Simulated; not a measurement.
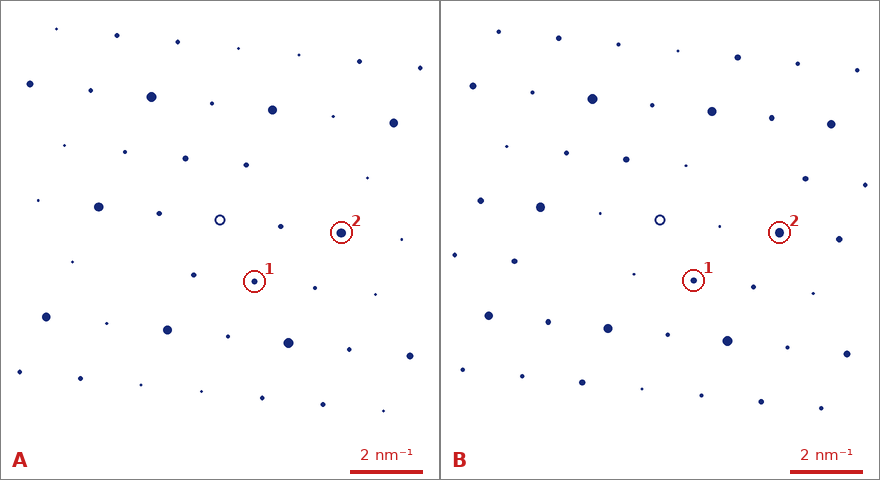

Kinematic electron diffraction patterns (120 kV, B = 0.5 Å², same scale) along [100] of the run's own cell, for the start and the end of one relaxation of K2Tl6Pt with the program, DFT, PAW plane waves, r2scan. k mesh 6×6×6. The start is a generated model structure, and the relaxation ends in the nearest stationary point of its symmetry, not necessarily the ground state. Spot 1 is 0 -1 -1 and spot 2 is 0 0 -2 in both.

Start structure:

```
Pt K Tl
1.0
     0.00000    5.07880    5.07880
     5.07880    0.00000    5.07880
     5.07880    5.07880    0.00000
Pt K Tl
1 2 6
Direct
  0.00000 0.00000 0.00000
  0.25000 0.25000 0.25000
  0.75000 0.75000 0.75000
  0.76000 0.24000 0.24000
  0.24000 0.76000 0.24000
  0.24000 0.76000 0.76000
  0.76000 0.24000 0.76000
  0.24000 0.24000 0.76000
  0.76000 0.76000 0.24000
```

Q: Which pattern belongs to the start structure, and which to the relaxed one?

A: A is the start: its cell gives d(1) = 5.079 Å, d(2) = 2.932 Å and an angle of 54.7°. B is the relaxed structure, with d(1) = 5.152 Å (+1.4 %), d(2) = 2.975 Å (+1.4 %) and 54.7°.

Q: Name reflections whose intensity changes strongly on relaxation.

A: 0 0 3 goes from 0.027 to 13 % of the strongest spot; 0 1 -2 goes from 0.17 to 8.1 % of the strongest spot.

Q: What did the relaxation do to the structure and the energy?

A: The volume changed by +4.4 % to 30.39 Å³ an atom; with the mean shift removed, the atoms moved by up to 0.33 Å relative to the cell (Tl most); the space group stayed Fm-3m (No. 225); the free energy fell by 460 meV an atom. Relaxed cell: a = 7.286 Å, b = 7.286 Å, c = 7.286 Å, α = 60.00°, β = 60.00°, γ = 60.00°.

The run behind this (9 atoms in its input) took 5.7 min on 2 threads of Arm Neoverse N1, with a peak memory of 1.5 GiB. Command: `dft run input.yaml --threads 2 --pin off --max-ram 2560MiB --backend cpu --events-out ev --progress --plain --runs-dir out`. The host was shared with other jobs. The program was a development build.
